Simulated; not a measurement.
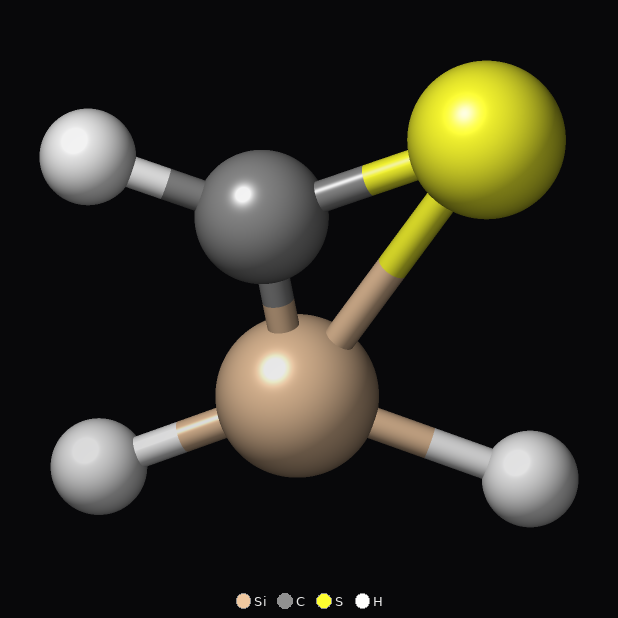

The structure as it stands in the input.

Input file:

```yaml
crystal:
  periodic: [false, false, false]
  atoms:
    - {symbol: Si, position_ang: [-0.368645, -0.039397, -0.486893]}
    - {symbol: C, position_ang: [0.478528, -0.102048, 0.460009]}
    - {symbol: S, position_ang: [0.126110, 1.099372, 1.360567]}
    - {symbol: H, position_ang: [-0.073400, -1.103263, -1.296675]}
    - {symbol: H, position_ang: [-1.408762, 1.096051, -0.482608]}
    - {symbol: H, position_ang: [1.246168, -0.950715, 0.445600]}
basis:
  gaussian: {orbitals: def2-SVP}
magnetization: {spin_polarized: true, initial_magnetization: 1}
hamiltonian: {xc: pbe, dispersion: d4}
relax: {f_tol: 0.03, max_steps: 250}
```

Command:

```sh
dft run in.yaml --threads 2 --pin off --events-out ev --progress --plain --max-ram 4352MiB
```

Output (its end):

```
mean field -19779.86264313 eV, -726.8965448627 hartree, gradient 1.0e-5 eV, S^2 0.764636; 4 other end points of the search recorded, 0 dependent functions left out
the calculation of the forces begins
reference -19779.86267025 eV, -726.8965458591 hartree; 20, 19 occupied and 45, 46 virtual orbitals, 733 factors
Total energy: -19779.99768437 eV, -726.9015075366 hartree
Atom 0 at    -0.411283    -0.007009    -0.802601 Å, force    -0.002587     0.003746     0.001691 eV/Å
Atom 1 at     0.627284    -0.019068     0.680067 Å, force    -0.001716     0.001926     0.004524 eV/Å
Atom 2 at     0.435255     1.101528     1.900385 Å, force     0.002928    -0.007742    -0.009460 eV/Å
Atom 3 at    -0.506717    -1.223467    -1.678841 Å, force     0.003507    -0.002962    -0.000674 eV/Å
Atom 4 at    -1.561054     0.947646    -0.851750 Å, force     0.001827     0.000351     0.002643 eV/Å
Atom 5 at     1.416514    -0.799630     0.752739 Å, force    -0.003960     0.004682     0.001277 eV/Å
Dipole moment:    -0.067991    -0.236153    -0.411205 e Å
```

The calculation behind this (6 atoms in its input) took 19 s (wall time) on 2 threads of Arm Neoverse V2. The host was shared, and the program was a development build.
